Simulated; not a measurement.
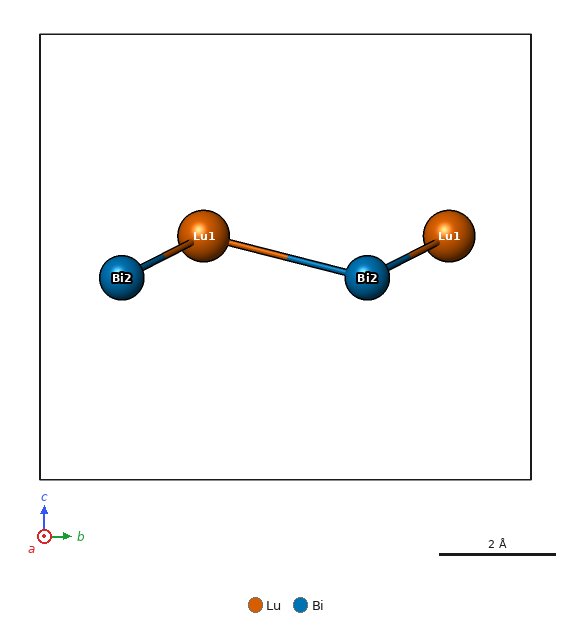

The input geometry of run 1 (ball-and-stick view of the 1 × 2 repeat of the cell, with the vacuum cut short, along the a axis; atoms are numbered from 1 in the order of the input).

# What a change does: single-point calculation on LuBi

System: LuBi (slab, 2 atoms in the cell).
Method of run 1: DFT, PBE, dispersion d3bj, plane waves, PAW, no spin polarisation.

Text and figures count atoms from 1; the logs count them from 0 in places.

### Input file, run 1
```yaml
crystal:
  lattice:
    - [4.9177413943, 0.0, 0.0]
    - [-2.4588706971, 4.2588889767, 0.0]
    - [0.0, 0.0, 28.0]
  atoms:
    - { symbol: Lu, position: [0.3333333333, 0.6666666667, 0.5129221548] }
    - { symbol: Bi, position: [0.6666666667, 0.3333333333, 0.4870778452] }
  periodic: [true, true, false]
basis:
  ecutwfc: 420
kpoints:
  mp_grid: { grid: [6, 6, 1] }
hamiltonian:
  xc: pbe
  dispersion: d3bj
scf:
  occupations: { method: gaussian, width: 0.02 }
  n_extra_bands: 4
output:
  forces: true
  eigenvalues: true
  stress: true
```

Launched with:
```bash
dft run input.yaml --threads 2 --pin off --max-ram 5632MiB --backend cpu --events-out ev --progress --plain --runs-dir out
```

Hardware: 2 threads of Arm Neoverse V1, 24 GiB of memory available, shared host.

### Output, shortened to warnings, some set-up lines, iterations and results (run 1)
```
Basis set: ecut = 420 eV, 11487 PW (Γ), exchange–correlation on 72×72×384 points (8 copies of the dense FFT grid, shifted against one another)
Symmetry: 6 space group operations
k-points: 7 of 36 (time reversal used)
Initial density: superposition of atomic densities (neutral atoms: chi_scale 0, normalization atom), corrected by the library's trained network
[...]
SCF iter   1: F=—  HF=-27128.547151 eV  |F-HF|=—  |Δ(HF+E_count)|=         —  Δρ=1.28e-3  dr2=1.64e-2  ethr=1.77e-3  ⟨swp⟩=12.3  Hψ=1195  notcnv=0
SCF iter   2: F=—  HF=-27128.548816 eV  |F-HF|=—  |Δ(HF+E_count)|=   1.66e-3  Δρ=5.87e-4  dr2=3.35e-3  ethr=4.09e-5  ⟨swp⟩=4.0  Hψ=444  notcnv=0
SCF iter   3: F=—  HF=-27128.549924 eV  |F-HF|=—  |Δ(HF+E_count)|=   1.11e-3  Δρ=3.00e-4  dr2=5.89e-4  ethr=8.37e-6  ⟨swp⟩=3.1  Hψ=383  notcnv=0
SCF iter   4: F=—  HF=-27128.549465 eV  |F-HF|=—  |Δ(HF+E_count)|=   4.60e-4  Δρ=1.33e-4  dr2=1.12e-4  ethr=1.47e-6  ⟨swp⟩=3.1  Hψ=385  notcnv=0
SCF iter   5: F=—  HF=-27128.549524 eV  |F-HF|=—  |Δ(HF+E_count)|=   5.96e-5  Δρ=5.06e-5  dr2=2.80e-5  ethr=2.79e-7  ⟨swp⟩=2.9  Hψ=368  notcnv=0
SCF iter   6: F=—  HF=-27128.549545 eV  |F-HF|=—  |Δ(HF+E_count)|=   2.13e-5  Δρ=1.97e-5  dr2=9.30e-6  ethr=7.01e-8  ⟨swp⟩=2.1  Hψ=312  notcnv=0
SCF iter   7: F=—  HF=-27128.549544 eV  |F-HF|=—  |Δ(HF+E_count)|=   1.20e-6  Δρ=1.13e-5  dr2=7.14e-7  ethr=2.32e-8  ⟨swp⟩=2.9  Hψ=279  notcnv=0
SCF iter   8: F=—  HF=-27128.549545 eV  |F-HF|=—  |Δ(HF+E_count)|=   7.65e-7  Δρ=3.59e-6  dr2=1.02e-7  ethr=1.79e-9  ⟨swp⟩=3.0  Hψ=341  notcnv=0
SCF iter   9: F=-27128.549545 eV  HF=-27128.549545 eV  |F-HF|=5.30e-9  |Δ(HF+E_count)|=   2.73e-8  Δρ=9.39e-7  dr2=5.68e-9  ethr=2.50e-10  ⟨swp⟩=10.7  Hψ=1117  notcnv=0
SCF 1 converged in 9 iterations: F = -27128.549545 eV  dr2 = 5.68e-9
SCF converged after 9 iterations
Free energy (F): -27128.549545 eV
Harris-Foulkes:  -27128.549545 eV  (|F-HF|=5.30e-9)
Internal energy: -27128.549545 eV  (E = F + TS)
E sigma→0 (E₀):  -27128.549545 eV
Fermi energy:    -4.036959 eV
--- Per-component energies (eV) ---
  E_band       = -766.199670
  E_kinetic    = 718.226142
  E_local      = -52843.563268  (includes V_loc(G=0)·N_el)
  E_nonlocal   = 1135.167288
  E_hartree    = 25278.111455
  E_xc         = -366.339038
  E_vxc        = -398.533906  (∫ρ·V_xc dr)
  E_paw        = -18038.161119  (= ΣΔE_a)
  E_vpaw       = 66.288685  (= ΣTr[D̂ρ^β])
  E_aug_tail   = -0.000405  (compensation charges beyond the density's cutoff)
  E_ewald      = 16988.279969
  E_disp       = -0.270568  (pairwise vdW)
  E_smearing   = -0.000000  (= −TS)
  E_closure    = 0.000000  (closes the sum)
  Σ components = -27128.549545   (vs F -27128.549545, Δ=0.00e0)
--- Forces (eV/Å), atoms counted from 1 ---
  atom   1  Lu     0.00000000    -0.00000000     0.00001634
  atom   2  Bi    -0.00000000     0.00000000    -0.00003869
  max |Σ_I F_I| component: 2.23e-5 eV/Å
--- 2D stress c σ (N/m, compression-positive) ---
        0.001394      -0.000000       0.000000
       -0.000000       0.001394       0.000000
        0.000000       0.000000       0.000000
  P = ½ c Tr σ = 0.0014 N/m
  ° read free of the cell's end (the report's vacuum.weakly_bound_levels)
```

The input of run 2 differs as follows (lines with − go, lines with + come):
```diff
-  n_extra_bands: 4
+  convergence: { dr2_threshold: 1.0e-14 }
+  max_iter: 100
```

Predict how the results change.

Both reach the same energy, so the change doesn't alter the result. The SCF takes 15 iterations against 9.

### Output, shortened to warnings, some set-up lines, iterations and results (run 2)
```
Basis set: ecut = 420 eV, 11487 PW (Γ), exchange–correlation on 72×72×384 points (8 copies of the dense FFT grid, shifted against one another)
Symmetry: 6 space group operations
k-points: 7 of 36 (time reversal used)
Initial density: superposition of atomic densities (neutral atoms: chi_scale 0, normalization atom), corrected by the library's trained network
[...]
SCF iter   1: F=—  HF=-27128.547151 eV  |F-HF|=—  |Δ(HF+E_count)|=         —  Δρ=1.28e-3  dr2=1.64e-2  ethr=1.77e-3  ⟨swp⟩=12.3  Hψ=1195  notcnv=0
SCF iter   2: F=—  HF=-27128.548816 eV  |F-HF|=—  |Δ(HF+E_count)|=   1.66e-3  Δρ=5.87e-4  dr2=3.35e-3  ethr=4.09e-5  ⟨swp⟩=4.0  Hψ=444  notcnv=0
SCF iter   3: F=—  HF=-27128.549924 eV  |F-HF|=—  |Δ(HF+E_count)|=   1.11e-3  Δρ=3.00e-4  dr2=5.89e-4  ethr=8.37e-6  ⟨swp⟩=3.1  Hψ=383  notcnv=0
SCF iter   4: F=—  HF=-27128.549465 eV  |F-HF|=—  |Δ(HF+E_count)|=   4.60e-4  Δρ=1.33e-4  dr2=1.12e-4  ethr=1.47e-6  ⟨swp⟩=3.1  Hψ=385  notcnv=0
SCF iter   5: F=—  HF=-27128.549524 eV  |F-HF|=—  |Δ(HF+E_count)|=   5.96e-5  Δρ=5.06e-5  dr2=2.80e-5  ethr=2.79e-7  ⟨swp⟩=2.9  Hψ=368  notcnv=0
[... 6 lines ...]
SCF iter  12: F=—  HF=-27128.549545 eV  |F-HF|=—  |Δ(HF+E_count)|=  3.64e-11  Δρ=1.18e-8  dr2=1.24e-12  ethr=1.44e-13 (applied; sched 1.00e-12)  ⟨swp⟩=2.9  Hψ=358  notcnv=0
SCF iter  13: F=—  HF=-27128.549545 eV  |F-HF|=—  |Δ(HF+E_count)|=  1.46e-11  Δρ=6.69e-9  dr2=2.79e-13  ethr=3.09e-15 (applied; sched 1.00e-12)  ⟨swp⟩=3.1  Hψ=432  notcnv=0
SCF iter  14: F=—  HF=-27128.549545 eV  |F-HF|=—  |Δ(HF+E_count)|=  3.64e-11  Δρ=1.87e-9  dr2=2.11e-14  ethr=6.97e-16 (applied; sched 1.00e-12)  ⟨swp⟩=2.9  Hψ=392  notcnv=0
SCF iter  15: F=-27128.549545 eV  HF=-27128.549545 eV  |F-HF|=1.09e-11  |Δ(HF+E_count)|=  2.91e-11  Δρ=5.23e-10  dr2=6.95e-15  ethr=1.00e-12  ⟨swp⟩=6.7  Hψ=817  notcnv=0
SCF 1 converged in 15 iterations: F = -27128.549545 eV  dr2 = 6.95e-15
SCF converged after 15 iterations
Free energy (F): -27128.549545 eV
Harris-Foulkes:  -27128.549545 eV  (|F-HF|=1.09e-11)
Internal energy: -27128.549545 eV  (E = F + TS)
E sigma→0 (E₀):  -27128.549545 eV
Fermi energy:    -4.036899 eV
--- Per-component energies (eV) ---
  E_band       = -766.195296
  E_kinetic    = 718.226044
  E_local      = -52843.558871  (includes V_loc(G=0)·N_el)
  E_nonlocal   = 1135.167336
  E_hartree    = 25278.107882
  E_xc         = -366.339015
  E_vxc        = -398.533884  (∫ρ·V_xc dr)
  E_paw        = -18038.161917  (= ΣΔE_a)
  E_vpaw       = 66.288718  (= ΣTr[D̂ρ^β])
  E_aug_tail   = -0.000405  (compensation charges beyond the density's cutoff)
  E_ewald      = 16988.279969
  E_disp       = -0.270568  (pairwise vdW)
  E_smearing   = -0.000000  (= −TS)
  E_closure    = 0.000000  (closes the sum)
  Σ components = -27128.549545   (vs F -27128.549545, Δ=0.00e0)
--- Forces (eV/Å), atoms counted from 1 ---
  atom   1  Lu     0.00000000    -0.00000000     0.00003754
  atom   2  Bi    -0.00000000     0.00000000    -0.00003757
  max |Σ_I F_I| component: 3.51e-8 eV/Å
--- 2D stress c σ (N/m, compression-positive) ---
        0.001410      -0.000000       0.000000
       -0.000000       0.001410       0.000000
        0.000000       0.000000       0.000000
  P = ½ c Tr σ = 0.0014 N/m
  ° read free of the cell's end (the report's vacuum.weakly_bound_levels)
```

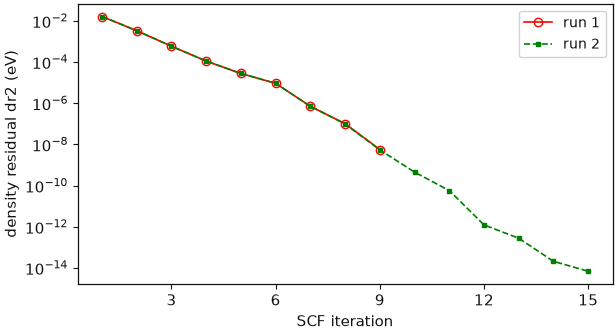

Convergence of the two runs: density residual dr2 against the SCF iteration. Run 1 takes 9 iterations in all, and run 2 takes 15.

### The two runs side by side

| quantity | run 1 | run 2 |
| --- | --- | --- |
| outcome | converged | converged |
| free energy per atom (eV) | −13564.2748 | −13564.2748 |
| gap on the mesh (eV) | 1.14 | 1.14 |
| largest force (eV/Å) | 0.000 | 0.000 |
| SCF iterations | 9 | 15 |
| irreducible k-points | 7 | 7 |
| plane waves at Γ | 11487 | 11487 |
| wall time (shared host) | 5.6 s | 7.7 s |

For run 1: Spin–orbit coupling is left out, which matters for Bi. For run 2: The input was spoiled on purpose: an extremely tight threshold (`scf.convergence.dr2_threshold`). The threshold was met all the same, at the cost of more iterations.
